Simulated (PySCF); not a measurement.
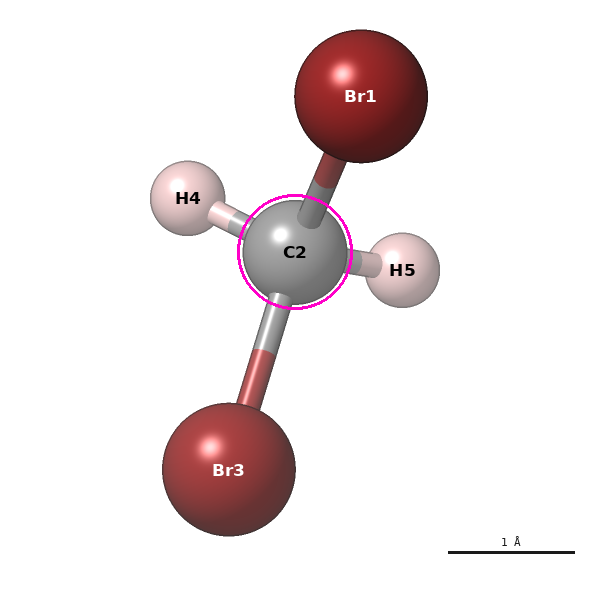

Orthographic view. Distant atoms are faded towards the background colour. The geometry was computed by an optimisation with PBE0-D3(BJ)/def2-SVP. No frequency run is at hand to confirm it as a minimum.

> Name the neighbours of the circled atom.

The circled atom is C2; it is bonded to Br1, Br3, H4, H5.

> Which atom is nearest the viewer?

Br1, 1.2 Å in front of the mean position.

> Which two atoms are farthest apart in space?

Br1 and Br3, 3.23 Å.

The PBE0-D3(BJ)/def2-SVP geometry optimisation behind this (5 atoms in its input) took 12 s of wall time on one thread (processor not recorded).
